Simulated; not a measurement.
## Single-point calculation, with input and output: SrTlI₃

System: SrTlI₃ (Pm-3m, 5 atoms in the cell).
Method: DFT, r2SCAN, plane waves, PAW, no spin polarisation.

The structure was built on a prototype by a generator; it need not be a known phase. The geometry comes from this level: r2SCAN. It belongs to a series of runs on one base structure; here: volume -3%. Figures and captions count atoms from 1; the log counts them from 0 in places.

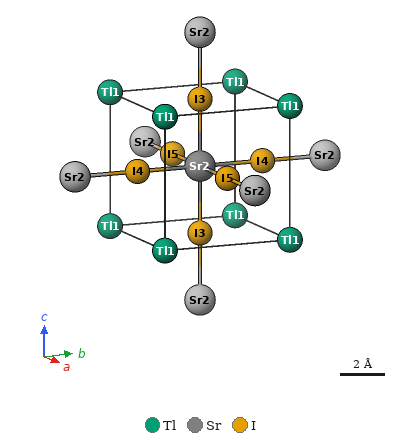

Figure 1. The structure as given in the input (ball-and-stick view of the cell of the calculation, seen slightly off an axis; neighbours outside the cell are drawn fainter; atoms are numbered from 1 in the order of the input). An atom can appear more than once, as a periodic image.

The input:
```yaml
crystal:
  lattice:
    - [6.2963916328, 0.0, 0.0]
    - [0.0, 6.2963916328, 0.0]
    - [0.0, 0.0, 6.2963916328]
  atoms:
    - { symbol: Tl, position: [0.0, 0.0, 0.0] }
    - { symbol: Sr, position: [0.5, 0.5, 0.5] }
    - { symbol: I, position: [0.5, 0.5, 0.0] }
    - { symbol: I, position: [0.5, 0.0, 0.5] }
    - { symbol: I, position: [0.0, 0.5, 0.5] }
kpoints:
  mp_grid: { grid: [4, 4, 4] }
hamiltonian:
  xc: r2scan
scf:
  occupations: { method: fixed }
  n_extra_bands: 5
output:
  forces: true
  stress: true
  eigenvalues: true
```

Launch command:
```bash
dft run input.yaml --threads 2 --pin off --max-ram 3686MiB --backend cpu --events-out ev --progress --plain --runs-dir out
```

Output:
```
scf.n_extra_bands = 5 over 37 filled bands (N_el = 74.0): the run solves 42 bands
Engine: dft, aarch64-unknown-linux-gnu
Pseudopotentials: kind: paw
Pseudopotential: Tl, paw, valence charge 13, recommended cutoff 500 eV (meta_gga), Tl.paw
Pseudopotential: Sr, paw, valence charge 10, recommended cutoff 500 eV (meta_gga), Sr.paw
Pseudopotential: I, paw, valence charge 17, recommended cutoff 500 eV (meta_gga), I.paw
Functional definition: r2SCAN
  parameter k0 = 0.174
  parameter k1 = 0.065
  parameter a1 = 4.9479
  exchange = r2scan_x(k0 = k0, k1 = k1, a1 = a1)
  correlation = r2scan_c
Crystal: 5 atoms, lattice volume = 249.618 Å³
Basis set: ecut = 500 eV, 6355 PW (Γ), exchange–correlation on 192×192×192 points (64 copies of the dense FFT grid, shifted against one another)
Bands: 42, of which v1, the nominal top of the filled ones, is band 37 counted from 1 (36 counted from 0)
Symmetry: 48 space group operations
Space group: Pm-3m (ITA 221), of the structure as read, at distance tolerance 6.3e-5 Å
k-points: 10 of 64
Non-local potential: Tl, projectors of the file, l = 0: 2, l = 1: 2, l = 2: 2, l = 3: 1
Non-local potential: Sr, projectors of the file, l = 0: 3, l = 1: 2, l = 2: 2
Non-local potential: I, projectors of the file, l = 0: 2, l = 1: 2, l = 2: 2, l = 3: 2
PAW form: soft (Blöchl's): semilocal exchange-correlation on the pseudo side does not see the compensation charge
PAW frozen core: Tl, regenerated for the run's functional (the file was generated under x = pbe(κ = 0.804, μ = 0.2195149727645171), c = pbe(β = 0.06672455060314922))
PAW frozen core: Sr, regenerated for the run's functional (the file was generated under x = pbe(κ = 0.804, μ = 0.2195149727645171), c = pbe(β = 0.06672455060314922))
PAW frozen core: I, regenerated for the run's functional (the file was generated under x = pbe(κ = 0.804, μ = 0.2195149727645171), c = pbe(β = 0.06672455060314922))
PAW one-centre angular grid: Tl, 590 points (default); XC on 160 Gauss nodes
PAW one-centre angular grid: Sr, 302 points (default); XC on 160 Gauss nodes
PAW one-centre angular grid: I, 590 points (default); XC on 160 Gauss nodes
Initial density: superposition of atomic densities (neutral atoms: chi_scale 0, normalization atom), corrected by the library's trained network
Initial wavefunctions: pseudopotential atomic-orbital guess
Functional: x = r2scan, c = r2scan; τ floored in thin density (d = 2e-4 eV/Å³)
SCF iter   1: F=—  HF=-37604.332489 eV  |F-HF|=—  |Δ(HF+E_count)|=         —  Δρ=3.30e-3  dr2=2.29e-2  dr2_τ=9.35e-3  ethr=1.77e-3  ⟨swp⟩=5.3  Hψ=1590  notcnv=0  defer=20
preconditioner: auto → Resta (q_TF=auto, 2.228 Å⁻¹)  ε∞=2.7  [insulator: Δε(μ)=2.969 eV  Ē_g=11.824 eV  n_scr=32 (ndim 8)  ℏωp=15.2 eV  f_vac=0.148  ε∞_Penn≈2.7]
SCF iter   2: F=—  HF=-37604.373574 eV  |F-HF|=—  |Δ(HF+E_count)|=   4.11e-2  Δρ=1.37e-3  dr2=4.88e-3  dr2_τ=4.58e-4  ethr=3.09e-5  ⟨swp⟩=3.0  Hψ=764  notcnv=0  defer=24
SCF iter   3: F=—  HF=-37604.373041 eV  |F-HF|=—  |Δ(HF+E_count)|=   5.34e-4  Δρ=3.53e-4  dr2=4.52e-4  dr2_τ=3.58e-5  ethr=6.59e-6  ⟨swp⟩=3.6  Hψ=841  notcnv=0  defer=24
SCF iter   4: F=—  HF=-37604.373132 eV  |F-HF|=—  |Δ(HF+E_count)|=   9.17e-5  Δρ=9.82e-5  dr2=3.44e-5  dr2_τ=1.60e-6  ethr=6.11e-7  ⟨swp⟩=2.2  Hψ=575  notcnv=0  defer=24
SCF iter   5: F=—  HF=-37604.373084 eV  |F-HF|=—  |Δ(HF+E_count)|=   4.87e-5  Δρ=2.61e-5  dr2=2.28e-6  dr2_τ=1.97e-7  ethr=4.65e-8  ⟨swp⟩=2.0  Hψ=781  notcnv=0  defer=22
SCF iter   6: F=—  HF=-37604.373086 eV  |F-HF|=—  |Δ(HF+E_count)|=   2.66e-6  Δρ=7.39e-6  dr2=1.30e-7  dr2_τ=4.90e-9  ethr=3.08e-9  ⟨swp⟩=2.0  Hψ=590  notcnv=0  defer=22
SCF iter   7: F=-37604.373086 eV  HF=-37604.373086 eV  |F-HF|=4.19e-9  |Δ(HF+E_count)|=   2.91e-7  Δρ=1.10e-6  dr2=3.05e-9  dr2_τ=7.84e-10  ethr=1.35e-10  ⟨swp⟩=16.7  Hψ=2605  notcnv=0
SCF 1 converged in 7 iterations: F = -37604.373086 eV  dr2 = 3.05e-9
  greatest PAW one-centre occupation: 0.999 electrons in one spin orbital (limit 2), on the I atom at site 4 (counted from 0), in its partial waves of l = 2
SCF converged after 7 iterations
Free energy (F): -37604.373086 eV
Harris-Foulkes:  -37604.373086 eV  (|F-HF|=4.19e-9)
Internal energy: -37604.373086 eV  (E = F + TS)
E sigma→0 (E₀):  -37604.373086 eV
Fermi energy:    2.731457 eV
--- Per-component energies (eV) ---
  E_band       = -1497.159190
  E_kinetic    = 1142.546781
  E_local      = -8931.921481  (includes V_loc(G=0)·N_el)
  E_nonlocal   = 249.536337
  E_hartree    = 4176.456643
  E_xc         = -744.572024
  E_vxc        = -753.250631  (∫ρ·V_xc dr)
  E_paw        = -27423.299563  (= ΣΔE_a)
  E_vpaw       = -1603.791030  (= ΣTr[D̂ρ^β])
  E_aug_tail   = -0.000067  (compensation charges beyond the density's cutoff)
  E_vtau       = 46.805393  (kinetic-family band-sum trace: ∫τ·v_τ [+ j·A + Jᵃ·Aᵃ] dr)
  E_ewald      = -6074.232596
  E_core_change = 1.112883  (= ΣΔE_core)
  E_smearing   = -0.000000  (= −TS)
  E_closure    = -0.000000  (closes the sum)
  Σ components = -37604.373086   (vs F -37604.373086, Δ=0.00e0)
--- Forces (eV/Å), atoms counted from 1 ---
  atom   1  Tl    -0.00000000     0.00000000     0.00000000
  atom   2  Sr    -0.00000000     0.00000000     0.00000000
  atom   3  I      0.00000000    -0.00000000    -0.00000000
  atom   4  I     -0.00000000    -0.00000000     0.00000000
  atom   5  I      0.00000000     0.00000000    -0.00000000
  max |Σ_I F_I| component: 8.58e-29 eV/Å
--- Stress (GPa, compression-positive) ---
        0.506271       0.000000       0.000000
        0.000000       0.506271       0.000000
        0.000000       0.000000       0.506271
  P = ⅓ Tr σ = 0.5063 GPa (5.063 kbar)
--- Band table (eV; the first three rows and the last of 10) ---
  k-point 0: bands = ["-41.3672", "-41.3667", "-41.3667", "-41.3486", "-41.3486", "-41.3486", "-41.3481", "-41.3481", "-41.3481", "-41.3243", "-41.3243", "-41.3243", "-41.3238", "-41.3238", "-41.3236", "-32.1217", "-13.5931", "-13.5931", "-13.5931", "-8.7163", "-8.6676", "-8.6676", "-8.6592", "-8.6592", "-8.6592", "-8.3705", "-8.3705", "-2.0232", "1.0537", "1.0537", "1.0537", "2.1560", "2.1560", "2.1560", "2.4073", "2.4073", "2.4073", "6.7923", "6.7923", "6.7923", "7.3887", "7.3887"]
  k-point 1: bands = ["-41.3671", "-41.3668", "-41.3667", "-41.3486", "-41.3485", "-41.3485", "-41.3482", "-41.3482", "-41.3481", "-41.3243", "-41.3243", "-41.3243", "-41.3238", "-41.3237", "-41.3236", "-32.1218", "-13.6133", "-13.5928", "-13.5928", "-8.6659", "-8.6646", "-8.6594", "-8.6594", "-8.6592", "-8.6545", "-8.3726", "-8.3435", "-2.0594", "1.0013", "1.1565", "1.1565", "2.0087", "2.0087", "2.0621", "2.0975", "2.3577", "2.3577", "6.1125", "6.5741", "6.5741", "7.4396", "8.0124"]
  k-point 2: bands = ["-41.3671", "-41.3668", "-41.3667", "-41.3486", "-41.3484", "-41.3484", "-41.3484", "-41.3484", "-41.3481", "-41.3243", "-41.3243", "-41.3243", "-41.3238", "-41.3237", "-41.3236", "-32.1219", "-13.6332", "-13.5925", "-13.5925", "-8.6638", "-8.6616", "-8.6596", "-8.6596", "-8.6592", "-8.6028", "-8.3747", "-8.3049", "-2.0933", "0.8418", "1.3300", "1.3300", "1.7545", "1.7545", "1.9020", "2.0415", "2.3565", "2.3565", "5.6577", "6.4031", "6.4031", "7.4947", "8.8577"]
  k-point 9: bands = ["-41.3668", "-41.3668", "-41.3668", "-41.3484", "-41.3484", "-41.3484", "-41.3483", "-41.3483", "-41.3483", "-41.3244", "-41.3243", "-41.3243", "-41.3237", "-41.3237", "-41.3237", "-32.1223", "-13.6318", "-13.6318", "-13.6318", "-8.6689", "-8.6689", "-8.6689", "-8.6602", "-8.6602", "-8.2886", "-8.2886", "-8.2886", "-2.0253", "0.0362", "0.9244", "0.9244", "0.9244", "1.3209", "1.3209", "2.7315", "2.7315", "2.7315", "6.7441", "6.7441", "6.7441", "9.1744", "9.1744"]
```

Key numbers:

| quantity | value |
| --- | --- |
| outcome | converged |
| space group (tolerance 0.01 Å) | Pm-3m (221) |
| electrons treated | 74 |
| free energy | −37604.3731 eV |
| Fermi energy | 2.731 eV |
| gap on the k-point mesh | 2.93 eV |
| pressure | 0.51 GPa |
| largest force (length of the vector) | under 0.001 eV/Å |
| hardware | 2 threads of Arm Neoverse V1, 24 GiB of memory available, shared host |
| wall time | 8.4 s (CPU time 17 s) |
| peak memory | 0.98 GiB |

Remarks:

Spin–orbit coupling is left out, which matters for Tl.
